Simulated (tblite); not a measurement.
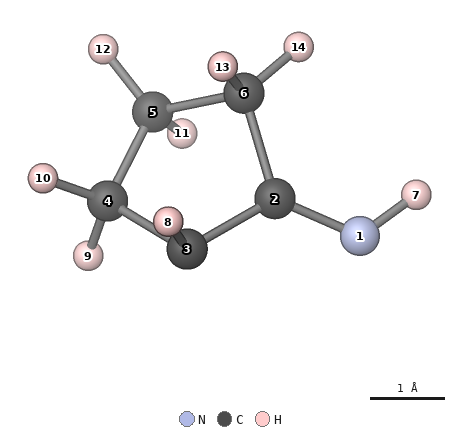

Starting structure of C₅H₈N (multiplicity 2). A ball-and-stick model, seen at a tilt.

Computed with tblite, GFN2-xTB geometry optimisation, gas phase.

```xyz
14

N     1.7811   -1.5594    0.1459
C     0.7330   -0.8145    0.3185
C    -0.6858   -1.2361    0.4524
C    -1.3403   -0.1615   -0.4604
C    -0.3387    0.9250   -0.6326
C     0.6854    0.6802    0.4673
H     2.7229   -1.1735    0.0726
H    -1.0969   -0.9939    1.4717
H    -1.5656   -0.6577   -1.4283
H    -2.2506    0.2634    0.0257
H     0.2203    0.7151   -1.5802
H    -0.7691    1.9267   -0.6084
H     0.2458    0.9220    1.4672
H     1.6578    1.1638    0.2665
```

> What does the optimiser find from here?

The energy falls by 168.5 kJ/mol in 49 geometry steps. The atom that moves furthest after the best rigid fit is H8 (1.66 Å). By element the largest moves are H 1.66 Å, N 0.76 Å, C 0.34 Å. Near-neighbour distances that change, for instance: C2–C3 1.486 → 1.397 Å, C3–C4 1.554 → 1.478 Å, C3–H8 1.125 → 1.074 Å, C4–C5 1.488 → 1.538 Å. Bond angles that change, for instance: C4–C3–H8 103.3° → 124.0°, C2–C3–C4 98.8° → 112.0°, C2–C3–H8 111.7° → 123.9°. The run took 0.21 s on 1 thread of Arm Neoverse V1 (shared host).

Final geometry:

```xyz
14

N     1.6595   -1.5550    0.8992
C     0.7405   -0.7655    0.4548
C    -0.5616   -1.1861    0.1748
C    -1.4072   -0.0789   -0.3191
C    -0.4045    1.0310   -0.6752
C     0.8366    0.7254    0.1692
H     2.5517   -1.0970    1.0712
H    -0.9142   -2.1886    0.3299
H    -2.0333   -0.3770   -1.1635
H    -2.0898    0.2508    0.4750
H    -0.1527    0.9641   -1.7349
H    -0.8032    2.0266   -0.4850
H     0.8112    1.2652    1.1200
H     1.7661    0.9846   -0.3385
```

The end point in the same view:

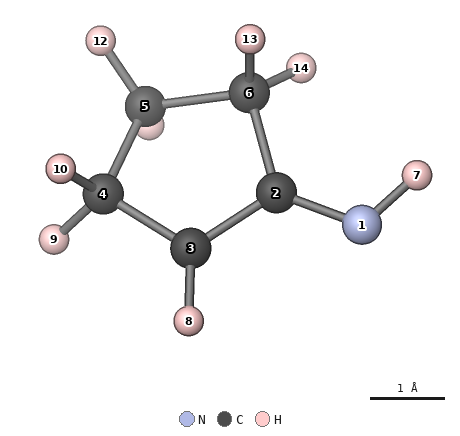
